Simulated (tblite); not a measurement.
# C3H4FO− (SMILES [O-]C/C=C/F): GFN1-xTB

What is the energy difference between two shapes of C3H4FO− at GFN1-xTB? 

Program for the calculation: tblite 0.8.0.

5 further runs of the same task are left out: 5 set aside as unsound or not needed.

## (1) The structure to begin with

C3H4FO−: 9 atoms, total charge -1, spin state singlet. SMILES: `[O-]C/C=C/F`. The shape was relaxed beforehand at GFN1-xTB. This is one conformer, not always the lowest.

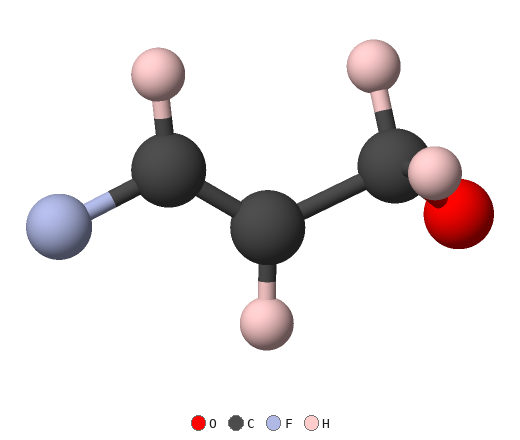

The structure, seen from a chosen angle (oxygen red, carbon dark grey, fluorine light blue, hydrogen pink).

## (2) Vibrational wavenumbers at GFN1-xTB

Contents of molecule.xyz:

```xyz
9

O     -0.014211     2.052553     0.992288
C      0.474566     0.860563     0.752727
C     -0.199274     0.139579    -0.490362
C     -0.453895    -1.146066    -0.557816
F     -1.057932    -1.735672    -1.652909
H      1.579341     0.825749     0.469165
H      0.390005     0.102028     1.596116
H     -0.488907     0.807516    -1.293255
H     -0.229703    -1.906249     0.184047
```

Contents of script.py:

```python
import json
import numpy as np
from tblite.interface import Calculator
from tblite.interface import symbols_to_numbers
from ase.data import atomic_masses

symbols = list(map(str, np.loadtxt("molecule.xyz", skiprows=2, usecols=0, dtype=str, ndmin=1)))
numbers = np.array(symbols_to_numbers(symbols))
positions = np.loadtxt("molecule.xyz", skiprows=2, usecols=(1, 2, 3), ndmin=2) / 0.529177210903

xtb = Calculator("GFN1-xTB", numbers, positions, charge=-1, uhf=0)
xtb.set("verbosity", 0)
xtb.set("accuracy", 0.01)
res = xtb.singlepoint()
h = 0.005  # bohr
n = positions.size
H, D = np.zeros((n, n)), np.zeros((n, 3))
for a in range(n):
    g, d = [], []
    for sign in (1, -1):
        x = positions.ravel().copy()
        x[a] += sign * h
        xtb.update(x.reshape(-1, 3))
        y = xtb.singlepoint()
        g.append(y.get('gradient').ravel())
        d.append(y.get('dipole'))
    H[a], D[a] = (g[0] - g[1]) / (2 * h), (d[0] - d[1]) / (2 * h)
mass = np.repeat(atomic_masses[numbers], 3)
H = (H + H.T) / 2 / np.sqrt(np.outer(mass, mass))
# project out translations and rotations
com = positions - atomic_masses[numbers] @ positions / atomic_masses[numbers].sum()
T = [np.tile(v, len(numbers)) for v in np.eye(3)] + [np.cross(com, v).ravel() for v in np.eye(3)]
U, sv, _ = np.linalg.svd((np.array(T) * np.sqrt(mass)).T)
Q = U[:, (sv > 1e-3 * sv.max()).sum():]
w, V = np.linalg.eigh(Q.T @ H @ Q)
freq = np.sign(w) * np.sqrt(np.abs(w)) * 5140.487
inten = (((Q @ V).T / np.sqrt(mass)) @ D) ** 2
inten = inten.sum(axis=1) * 974.88
print(f"E = {res.get('energy'):.8f} Eh, max gradient {np.abs(res.get('gradient')).max():.2e} Eh/bohr")
print("mode   frequency/cm^-1   IR/(km/mol)")
for i, (v, s) in enumerate(zip(freq, inten), 1):
    print(f"{i:4d} {v:14.2f} {s:14.3f}")
zpe = freq[freq > 0].sum() / 2 / 219474.63
print(f"imaginary modes: {(freq < -10).sum()}, zero-point energy {zpe:.6f} Eh = {zpe * 627.5095:.4f} kcal/mol")
out = {k: np.asarray(res.get(k)).tolist() for k in ("energy", "gradient", "charges", "dipole", "orbital-energies", "orbital-occupations")}
out.update(symbols=symbols, positions=(positions * 0.529177210903).tolist(), frequencies=freq.tolist(), intensities=inten.tolist(), zpe=zpe)
json.dump(out, open("results.json", "w"))
```

Launch:

```
$ python script.py
```

The program printed:

```text
E = -18.50006303 Eh, max gradient 1.99e-05 Eh/bohr
mode   frequency/cm^-1   IR/(km/mol)
   1          65.69         12.949
   2         158.53         14.429
   3         231.20          2.695
   4         383.70         10.012
   5         491.51         33.367
   6         676.89          1.639
   7         824.64         47.293
   8         957.18         32.608
   9         980.10        190.767
  10        1033.14        112.600
  11        1162.28         13.054
  12        1261.89        313.699
  13        1265.73         63.205
  14        1319.47         18.568
  15        1392.26         47.263
  16        1528.66         31.030
  17        1675.32         55.462
  18        2426.25        307.248
  19        2549.29        247.682
  20        3079.05         53.431
  21        3102.18         13.397
imaginary modes: 0, zero-point energy 0.060519 Eh = 37.9765 kcal/mol
```

Run time: 0.96 s. Hardware: 1 thread of Intel Xeon at 2.50GHz (Skylake/Cascade Lake), shared host.

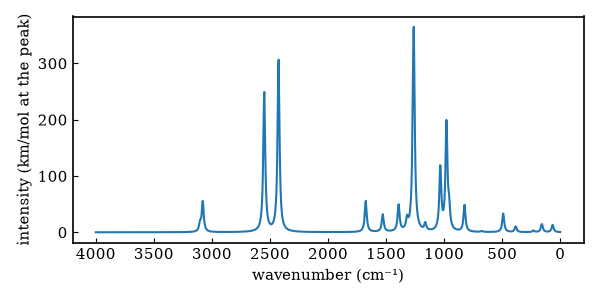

Harmonic infrared spectrum, unscaled, lines broadened by 10 cm⁻¹.

## (3) The distorted shape: energy and gradient at GFN1-xTB

Contents of run.py:

```python
import json
import numpy as np
from tblite.interface import Calculator
from tblite.interface import symbols_to_numbers

geometry = """
O     -0.317996     1.383695     1.494043
C      0.581564     0.495565     1.148413
C      0.072024    -0.224935    -0.099767
C     -0.467006    -1.427595    -0.077787
F     -1.187176    -1.958865    -1.141967
H      1.608394     0.928425     0.889703
H      0.802904    -0.301925     1.931703
H     -0.126860     0.719820    -1.404130
H     -0.435506    -2.133505     0.738053
"""
lines = [l.split() for l in geometry.strip().splitlines()]
symbols = [l[0] for l in lines]
numbers = np.array(symbols_to_numbers(symbols))
positions = np.array([l[1:4] for l in lines], float) / 0.529177210903

tb = Calculator("GFN1-xTB", numbers, positions, charge=-1, uhf=0)
tb.set("verbosity", 0)
tb.set("accuracy", 0.1)
tb.add("spin-polarization", 1.0)
wfn = tb.singlepoint()

print(f"Total energy: {wfn.get('energy'):.8f} Eh")
eps = np.atleast_2d(wfn.get("orbital-energies")) * 27.211386
occ = np.atleast_2d(wfn.get("orbital-occupations"))
filled = occ.sum(axis=0) if eps.shape[0] == 1 else occ[0]
homo = np.nonzero(filled > 0.5)[0].max()
print("  MO   occupation   energy/eV")
for i in range(max(0, homo - 4), min(eps.shape[1], homo + 5)):
    print(f"{i + 1:4d} {filled[i]:10.4f} {eps[0, i]:12.4f}")
mu = wfn.get("dipole") * 2.541746
print(f"Dipole moment: {np.linalg.norm(mu):.4f} D, components " + " ".join(f"{c:.4f}" for c in mu))
q = wfn.get("charges")
g = wfn.get("gradient")
print("atom     charge      dE/dx        dE/dy        dE/dz   (Eh/bohr)")
for i, s in enumerate(symbols):
    print(f"{s:<2}{i + 1:<3} {q[i]:9.4f} {g[i, 0]:12.7f} {g[i, 1]:12.7f} {g[i, 2]:12.7f}")
print(f"gradient norm {np.linalg.norm(g):.6f} Eh/bohr")
out = {k: np.asarray(wfn.get(k)).tolist() for k in ("energy", "gradient", "charges", "dipole", "orbital-energies", "orbital-occupations")}
out.update(symbols=symbols, positions=(positions * 0.529177210903).tolist())
json.dump(out, open("results.json", "w"))
```

Launch:

```
$ python run.py
```

The program printed:

```text
Total energy: -18.42429676 Eh
  MO   occupation   energy/eV
  11     1.0000      -7.6969
  12     1.0000      -7.4186
  13     1.0000      -6.6884
  14     1.0000      -4.2968
  15     1.0000      -4.1545
  16     0.0000      -1.4753
  17     0.0000      -1.1840
  18     0.0000       1.4983
  19     0.0000       2.4323
Dipole moment: 6.2697 D, components 2.9905 -4.1471 -3.6289
atom     charge      dE/dx        dE/dy        dE/dz   (Eh/bohr)
O 1     -0.8159    0.0081415   -0.0100842   -0.0080591
C 2      0.2867   -0.0095519   -0.0104433   -0.0016822
C 3     -0.0574    0.0099059   -0.0313107    0.0676704
C 4      0.1454    0.0047802   -0.0095622    0.0172936
F 5     -0.3275   -0.0047666   -0.0012407   -0.0060664
H 6     -0.0891    0.0007353    0.0038040   -0.0001426
H 7     -0.0802    0.0002267    0.0024812    0.0048047
H 8     -0.0599   -0.0092914    0.0542430   -0.0715306
H 9     -0.0020   -0.0001796    0.0021130   -0.0022878
gradient norm 0.121522 Eh/bohr
```

Run time: 0.44 s. Hardware: 1 thread of Intel Xeon at 2.50GHz (Skylake/Cascade Lake), shared host.

## (4) What came out

Level: GFN1-xTB.

| quantity | value |
| --- | --- |
| first shape: total energy | -18.50006 Eh |
| first shape: HOMO energy | -3.99 eV |
| first shape: LUMO energy | -1.45 eV |
| first shape: HOMO–LUMO gap | 2.54 eV |
| first shape: largest force on an atom | 0.001 eV/Å |
| first shape: lowest harmonic wavenumber | 66 cm⁻¹ |
| first shape: highest harmonic wavenumber | 3102 cm⁻¹ |
| first shape: zero-point energy | 158.9 kJ/mol |
| distorted shape: total energy | -18.42430 Eh |
| distorted shape: HOMO energy | -4.15 eV |
| distorted shape: LUMO energy | -1.48 eV |
| distorted shape: HOMO–LUMO gap | 2.68 eV |
| distorted shape: largest force on an atom | 4.641 eV/Å |
| energy change with the atoms displaced | 2.062 eV |

With the atoms displaced the energy rises by 2.06 eV (199 kJ/mol). All 21 modes (first shape) are real, so the shape is a minimum at this level. Mulliken charges (first shape) run from -0.83 on O1 to +0.29 on C2.
